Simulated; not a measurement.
# C$_{2}$H$_{8}$N$_{2}$W (SMILES [CH3][W]([CH3])(=[NH])=[NH]): what the fields show

The calculation's input:

```
basis:
  gaussian:
    orbitals: def2-SVPD
crystal:
  periodic: [false, false, false]
  atoms:
    - symbol: C
      position_ang: [-1.733316, 0.681878, -0.245916]
    - symbol: C
      position_ang: [0.643607, -1.586188, 1.134366]
    - symbol: "N"
      position_ang: [0.961778, -0.120847, -1.608631]
    - symbol: N
      position_ang: [1.085713, 1.493362, 0.835092]
    - symbol: W
      position_ang: [0.311392, 0.169338, -0.009129]
    - symbol: H
      position_ang: [-1.889339, 1.594525, -0.842393]
    - symbol: H
      position_ang: [-2.259089, -0.146638, -0.753297]
    - symbol: H
      position_ang: [-2.184933, 0.846608, 0.748477]
    - symbol: H
      position_ang: [1.709232, -1.839223, 1.248236]
    - symbol: H
      position_ang: [0.144552, -2.439967, 0.642734]
    - symbol: H
      position_ang: [0.219663, -1.447782, 2.144737]
    - symbol: H
      position_ang: [1.587792, 0.062191, -2.386504]
    - symbol: H
      position_ang: [1.754949, 2.250983, 0.927636]
hamiltonian:
  xc: pbe0
output: {forces: true, orbitals: {seedname: orbitals}}
```

Launched as:

```sh
dft run input.yaml --threads 2 --pin off --max-ram 6090MiB --events-out events.jsonl --progress --plain --runs-dir runs
```

Geometry: PBE0-D4/def2-SVP; core potentials replace the inner electrons of W.

These are results of isolated molecule in a Gaussian basis; Kohn-Sham density functional theory, functional PBE0, not measurements.

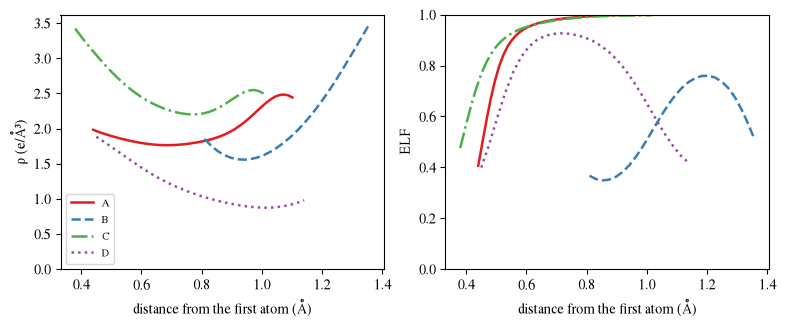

Figure 1. Electron density and ELF along straight lines between neighbouring atoms. The curves leave out the atomic cores.

**Which curve belongs to which contact (C–H, C–W, N–H and W–N)? The first atom named is at distance zero.**

Curve A: C–H (1.10 Å): ρ at the midpoint is about 1.8 e/Å³; the ELF climbs to about 1 towards the hydrogen, as it does in any bond to H; an ordinary covalent bond to hydrogen. Curve B: W–N (1.75 Å): ρ is about 1.6 e/Å³ halfway; the ELF peaks at about 0.75 in the valence shell of N, 0.5 Å from its nucleus, and drops to about 0.35 between the two atoms. Curve C: N–H (1.02 Å): ρ is about 2.8 e/Å³ halfway; the ELF climbs to about 1 towards the hydrogen (a covalent bond by its length). Curve D: C–W (2.12 Å): ρ at the midpoint is about 0.89 e/Å³; the ELF peaks at about 0.95 in the valence shell of C, 0.7 Å from its nucleus, and is about 0.55 at the midpoint.

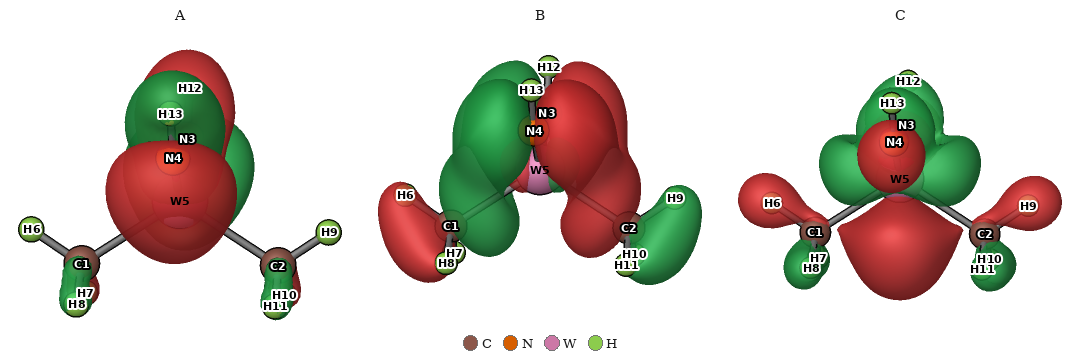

Figure 2. Three frontier orbitals at ±0.08 Å⁻³ᐟ² (green and red are the two phases), in no order.

**Order the three orbitals by energy and name them.**

A is the HOMO−1 (−7.75 eV). It lies mainly on N3 (about 35 %), N4 (about 35 %) and W5 (about 15 %). B is the HOMO (−7.33 eV). By Hirshfeld shares it lies mainly on N3 (about 25 %), N4 (about 25 %), W5 (about 15 %), C1 (about 10 %) and C2 (about 10 %). C is the LUMO (−1.58 eV). Its weight (Hirshfeld) is mainly on W5 (about 60 %), N3 (about 10 %), N4 (about 10 %), C1 (about 5 %) and C2 (about 5 %).

**What is the HOMO–LUMO gap?**

5.75 eV between the orbital energies.

Cost: the run behind this (13 atoms in its input) took 3.9 s (wall time) on 2 threads of Intel Xeon 6975P-C (Granite Rapids). The host was shared, and the program was a development build.
